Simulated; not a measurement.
**Single-point calculation of ScF₃**

System: ScF₃ (4 atoms in the cell).
Method: DFT, r2SCAN, plane waves, PAW, no spin polarisation.

The structure was built on a prototype by a generator; it need not be a known phase. Figures and captions count atoms from 1; the log counts them from 0 in places.

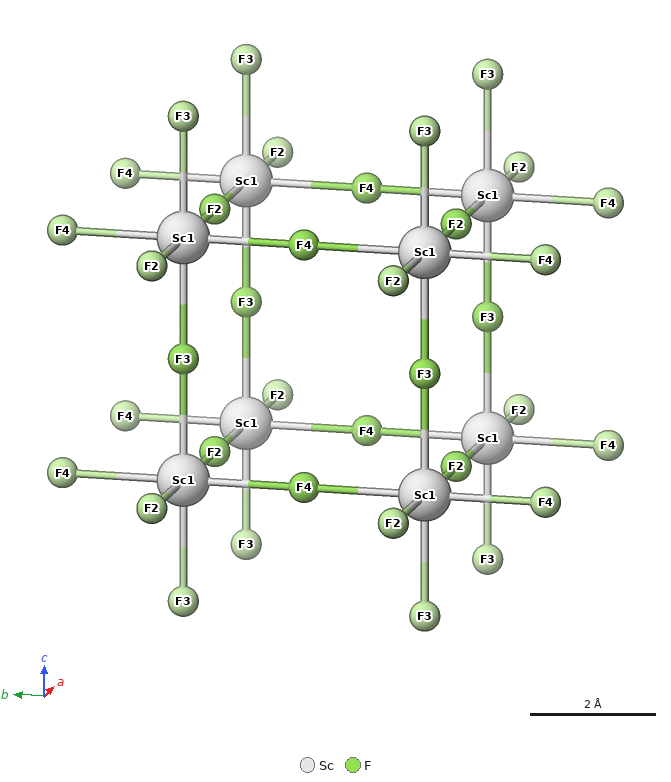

**Figure 1.** The structure as given in the input (ball-and-stick view of the cell of the calculation, seen at an oblique angle; neighbours outside the cell are drawn fainter; atoms are numbered from 1 in the order of the input). Near neighbours in the crystal (not all of them lie inside the picture): Sc has 6 F at 2.01 Å; F has 2 Sc at 2.01 Å.

### The input
```yaml
crystal:
  lattice:
    - [4.012452858, 0.0, 0.0]
    - [0.0, 4.012452858, 0.0]
    - [0.0, 0.0, 4.012452858]
  atoms:
    - { symbol: Sc, position: [0.0, 0.0, 0.0] }
    - { symbol: F, position: [0.5, 0.0, 0.0] }
    - { symbol: F, position: [0.0, 0.0, 0.5] }
    - { symbol: F, position: [0.0, 0.5, 0.0] }
basis:
  ecutwfc: "550 eV"
  ecutrho_ratio: 4
kpoints:
  mp_grid: { grid: [8, 8, 8] }
hamiltonian:
  xc: r2scan
scf:
  occupations: { method: gaussian, width: 0.05 }
output:
  forces: true
  stress: true
```

Run on 4 threads of Arm Neoverse V2, 24 GiB of memory available, shared host.

Launch command:
```bash
dft run input.yaml --threads 4 --pin off --max-ram 9216MiB --backend cpu --events-out ev --progress --plain --runs-dir out
```

### The program's output
```
Engine: dft, aarch64-unknown-linux-gnu
Pseudopotentials: kind: paw
Pseudopotential: Sc, paw, valence charge 11, recommended cutoff 500 eV (meta_gga), Sc.paw
Pseudopotential: F, paw, valence charge 7, recommended cutoff 500 eV (meta_gga), F.paw
Functional definition: r2SCAN
  parameter k0 = 0.174
  parameter k1 = 0.065
  parameter a1 = 4.9479
  exchange = r2scan_x(k0 = k0, k1 = k1, a1 = a1)
  correlation = r2scan_c
Crystal: 4 atoms, lattice volume = 64.600 Å³
Basis set: ecut = 550 eV, 1863 PW (Γ), exchange–correlation on 128×128×128 points (64 copies of the dense FFT grid, shifted against one another)
Bands: 20, of which v1, the nominal top of the filled ones, is band 16 counted from 1 (15 counted from 0)
Symmetry: 48 space group operations
Space group: Pm-3m (ITA 221), of the structure as read, at distance tolerance 4.0e-5 Å
k-points: 35 of 512
Non-local potential: Sc, projectors of the file, l = 0: 3, l = 1: 2, l = 2: 3, l = 3: 1
Non-local potential: F, projectors of the file, l = 0: 2, l = 1: 2, l = 2: 1
PAW form: soft (Blöchl's): semilocal exchange-correlation on the pseudo side does not see the compensation charge
PAW frozen core: Sc, regenerated for the run's functional (the file was generated under x = pbe(κ = 0.804, μ = 0.2195149727645171), c = pbe(β = 0.06672455060314922))
PAW frozen core: F, regenerated for the run's functional (the file was generated under x = pbe(κ = 0.804, μ = 0.2195149727645171), c = pbe(β = 0.06672455060314922))
PAW one-centre angular grid: Sc, 590 points (default); XC on 160 Gauss nodes
PAW one-centre angular grid: F, 302 points (default); XC on 160 Gauss nodes
Initial density: superposition of atomic densities (neutral atoms: chi_scale 0, normalization atom), corrected by the library's trained network
Initial wavefunctions: pseudopotential atomic-orbital guess
Functional: x = r2scan, c = r2scan; τ floored in thin density (d = 2e-4 eV/Å³)
SCF iter   1: F=—  HF=-4578.167480 eV  |F-HF|=—  |Δ(HF+E_count)|=         —  Δρ=1.31e-2  dr2=1.10e-1  dr2_τ=1.23e-1  ethr=1.77e-3  ⟨swp⟩=5.7  Hψ=2971  notcnv=0
preconditioner: auto → Resta (q_TF=auto, 2.427 Å⁻¹)  ε∞=2.8  [insulator: Δε(μ)=7.585 eV  Ē_g=18.722 eV  σ=0.050 eV  W_gap=1.00  n_scr=18 (ndim 8)  ℏωp=25.3 eV  f_vac=0.295  D(μ)=0.00/eV (n_scr^D=0)  ε∞_Penn≈2.8]
SCF iter   2: F=—  HF=-4578.208581 eV  |F-HF|=—  |Δ(HF+E_count)|=   4.11e-2  Δρ=5.43e-3  dr2=6.17e-3  dr2_τ=2.70e-3  ethr=3.43e-4  ⟨swp⟩=2.3  Hψ=1522  notcnv=0
SCF iter   3: F=—  HF=-4578.207747 eV  |F-HF|=—  |Δ(HF+E_count)|=   8.34e-4  Δρ=2.11e-3  dr2=1.47e-3  dr2_τ=2.17e-4  ethr=1.93e-5  ⟨swp⟩=3.0  Hψ=1325  notcnv=0
SCF iter   4: F=—  HF=-4578.207518 eV  |F-HF|=—  |Δ(HF+E_count)|=   2.29e-4  Δρ=3.40e-4  dr2=3.07e-5  dr2_τ=9.96e-6  ethr=4.61e-6  ⟨swp⟩=2.4  Hψ=1035  notcnv=0
SCF iter   5: F=—  HF=-4578.207536 eV  |F-HF|=—  |Δ(HF+E_count)|=   1.79e-5  Δρ=3.97e-5  dr2=8.67e-7  dr2_τ=1.47e-7  ethr=9.58e-8  ⟨swp⟩=2.0  Hψ=1078  notcnv=0
SCF iter   6: F=-4578.207538 eV  HF=-4578.207538 eV  |F-HF|=1.75e-7  |Δ(HF+E_count)|=   2.11e-6  Δρ=1.04e-5  dr2=7.44e-8  dr2_τ=6.11e-9  ethr=3.13e-10  ⟨swp⟩=4.2  Hψ=2528  notcnv=0
SCF 1 converged in 6 iterations: F = -4578.207538 eV  dr2 = 7.44e-8
  greatest PAW one-centre occupation: 0.998 electrons in one spin orbital (limit 2), on the Sc atom at site 0 (counted from 0), in its partial waves of l = 0
SCF converged after 6 iterations
Free energy (F): -4578.207538 eV
Harris-Foulkes:  -4578.207538 eV  (|F-HF|=1.75e-7)
Internal energy: -4578.207538 eV  (E = F + TS)
E sigma→0 (E₀):  -4578.207538 eV
Fermi energy:    2.723091 eV
--- Per-component energies (eV) ---
  E_band       = -421.869974
  E_kinetic    = 887.789817
  E_local      = -3374.601332  (includes V_loc(G=0)·N_el)
  E_nonlocal   = 293.479532
  E_hartree    = 1278.011799
  E_xc         = -340.023827
  E_vxc        = -493.740142  (∫ρ·V_xc dr)
  E_paw        = -1571.267513  (= ΣΔE_a)
  E_vpaw       = -326.411811  (= ΣTr[D̂ρ^β])
  E_aug_tail   = 0.001342  (compensation charges beyond the density's cutoff)
  E_vtau       = 35.593516  (kinetic-family band-sum trace: ∫τ·v_τ [+ j·A + Jᵃ·Aᵃ] dr)
  E_ewald      = -1751.264690
  E_core_change = -0.332666  (= ΣΔE_core)
  E_smearing   = -0.000000  (= −TS)
  E_closure    = 0.000000  (closes the sum)
  Σ components = -4578.207538   (vs F -4578.207538, Δ=0.00e0)
--- Forces (eV/Å), atoms counted from 1 ---
  atom   1  Sc    -0.00000000     0.00000000     0.00000000
  atom   2  F      0.00000000    -0.00000000    -0.00000000
  atom   3  F      0.00000000    -0.00000000     0.00000000
  atom   4  F      0.00000000    -0.00000000    -0.00000000
  max |Σ_I F_I| component: 3.24e-29 eV/Å
--- Stress (GPa, compression-positive) ---
        1.350362      -0.000000       0.000000
        0.000000       1.350362       0.000000
        0.000000       0.000000       1.350362
  P = ⅓ Tr σ = 1.3504 GPa (13.504 kbar)
```

### Summary

| quantity | value |
| --- | --- |
| outcome | converged |
| space group (tolerance 0.01 Å) | Pm-3m (221) |
| electrons treated | 32 |
| free energy | −4578.2075 eV |
| Fermi energy | 2.723 eV |
| pressure | 1.35 GPa |
| largest force (length of the vector) | under 0.001 eV/Å |
| wall time | 1.7 s (CPU time 5.9 s) |
| peak memory | 0.51 GiB |

### Notes

Settings chosen away from the usual ones: basis.ecutwfc = "550 eV".
